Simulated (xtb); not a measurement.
**Energy and gradient calculation of CH$_{3}$GaO**

- system: CH$_{3}$GaO (Ga(CO)H3)
- method: GFN-FF (xtb 6.7.1)

The geometry comes from this level: GFN1-xTB.

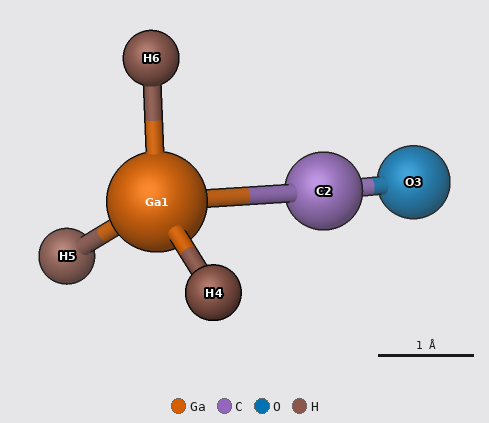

Fig. 1: The input geometry (ball-and-stick view, seen at a tilt; atoms are numbered from 1 in the order of the input). Sticks mark near contacts. Bond lengths as drawn: C–Ga 2.13 Å, C–O 1.12 Å and Ga–H 1.54 Å.

## Summary

- outcome: converged
- total energy: −0.664966 hartree
- dispersion energy: −0.001735 hartree
- largest force: 3.579 eV/Å
- dipole moment: 4.69 D
- hardware: 1 thread of Intel Xeon (Granite Rapids), 128 GiB of memory available, shared host
- peak memory: 0.068 GiB

## Input file (in.coord)
```
$coord angs
    -0.0137800     0.0068200    -0.8117500  Ga
     0.0115200     0.0194600     1.3213100  C
     0.0426200    -0.0306500     2.4409000  O
     1.5203900     0.0071200    -0.9905100  H
    -0.7852400     1.3275800    -1.0129100  H
    -0.7755200    -1.3303300    -0.9470400  H
$end
```

## File .CHRG
```
0
```

## File .UHF
```
0
```

Launched with:
```bash
xtb --gff --grad -P 1 -- in.coord > out.txt 2> xtb.err
```

## What the program printed
```
* xtb version 6.7.1
   ID    Z sym.   atoms
    1   31 Ga     1
    2    6 C      2
    3    8 O      3
    4    1 H      4-6

           -------------------------------------------------
          |                Calculation Setup                |
           -------------------------------------------------

          program call               : xtb --gff --grad -P 1 -- in.coord
          coordinate file            : in.coord
          omp threads                :                     1

          charge from .CHRG file: 0

          ==================== Thresholds ====================
          CN  :   150.00000
          rep :   500.00000
          disp:  2500.00000
          HB1 :   250.00000
          HB2 :   450.00000

          Pauling EN used:
          Z : 1  EN :  2.20
          Z : 6  EN :  2.55
          Z : 8  EN :  3.44
          Z :31  EN :  1.81
          electric field strengths (au): 0.000

           -------------------------------------------------
          |           Force Field Initialization            |
           -------------------------------------------------

          distances ...
          ----------------------------------------
          generating topology and atomic info file ...
          pair mat ...
          computing topology distances matrix with Floyd-Warshall algo ...
          making topology EEQ charges ...
          #fragments for EEQ constrain: 1
          ----------------------------------------
          generating topology and atomic info file ...
          pair mat ...
          computing topology distances matrix with Floyd-Warshall algo ...
          making topology EEQ charges ...
          #fragments for EEQ constrain: 1
          rings ...
          # BATM   6
          # H in HB   3

  atom   neighbors  erfCN metchar sp-hybrid imet pi  qest     coordinates
    1  Ga      4    3.43   0.07         3    1    0   0.039   -0.026040    0.012888   -1.533985
    2  C       2    1.87   0.00         1    0    1   0.125    0.021770    0.036774    2.496914
    3  O       1    0.98   0.00         2    0    1  -0.360    0.080540   -0.057920    4.612632
    4  H       1    0.96   0.01         0    0    0   0.065    2.873121    0.013455   -1.871793
    5  H       1    0.96   0.01         0    0    0   0.065   -1.483889    2.508763   -1.914122
    6  H       1    0.96   0.01         0    0    0   0.065   -1.465520   -2.513959   -1.789646

          #atoms :   6
          #bonds :   5
          #angl  :   7
          #tors  :   0
          #nmol  :   1
          #optfrag :   1
           -------------------------------------------------
          |                   G F N - F F                   |
          |          A general generic force-field          |
          |                  Version 1.0.3                  |
           -------------------------------------------------
          Number of HB bonds (bound hydrogen)     0
          Number of HB bonds (unbound hydrogen)   0
          Number of XB bonds                      0

 E+G (total)                   0 d,  0 h,  0 min,  0.000 sec
 distance/D3 list               ...        0 min,  0.000 sec (  1.236%)
 non bonded repulsion           ...        0 min,  0.000 sec ( 18.861%)
 dCN                            ...        0 min,  0.000 sec (  3.036%)
 EEQ energy and q               ...        0 min,  0.000 sec (  9.008%)
 D3                             ...        0 min,  0.000 sec ( 14.149%)
 EEQ gradient                   ...        0 min,  0.000 sec (  3.184%)
 bonds                          ...        0 min,  0.000 sec (  8.207%)
 bend and torsion               ...        0 min,  0.000 sec (  6.453%)
 bonded ATM                     ...        0 min,  0.000 sec (  4.453%)
 HB/XB (incl list setup)        ...        0 min,  0.000 sec ( 22.683%)

         :::::::::::::::::::::::::::::::::::::::::::::::::::::
         ::                     SUMMARY                     ::
         :::::::::::::::::::::::::::::::::::::::::::::::::::::
         :: total energy              -0.664966077992 Eh    ::
         :: gradient norm              0.088402578094 Eh/a0 ::
         ::.................................................::
         :: bond energy               -0.649996829891 Eh    ::
         :: angle energy               0.001289831593 Eh    ::
         :: torsion energy             0.000000000000 Eh    ::
         :: repulsion energy           0.049503765744 Eh    ::
         :: electrostat energy        -0.064022257002 Eh    ::
         :: dispersion energy         -0.001735436712 Eh    ::
         :: HB energy                  0.000000000000 Eh    ::
         :: XB energy                  0.000000000000 Eh    ::
         :: bonded atm energy         -0.000005151725 Eh    ::
         :: external energy            0.000000000000 Eh    ::
         :: add. restraining           0.000000000000 Eh    ::
         :: total charge              -0.000000000000 e     ::
         :::::::::::::::::::::::::::::::::::::::::::::::::::::

           -------------------------------------------------
          |                Property Printout                |
           -------------------------------------------------

molecular dipole:
                 x           y           z       tot (Debye)
 q only:       -0.035       0.032      -1.843       4.686

           -------------------------------------------------
          | TOTAL ENERGY               -0.664966077992 Eh   |
          | GRADIENT NORM               0.088402578094 Eh/α |
           -------------------------------------------------
########################################################################
[WARNING] Runtime exception occurred
-1- gfnff_setup: Could not read topology file.
########################################################################

------------------------------------------------------------------------
------------------------------------------------------------------------
 total:
 *  cpu-time:     0 d,  0 h,  0 min,  0.002 sec
 * ratio c/w:     0.999 speedup
 SCF:
 *  cpu-time:     0 d,  0 h,  0 min,  0.000 sec
 * ratio c/w:     1.001 speedup
```

## Standard error
```
normal termination of xtb
```
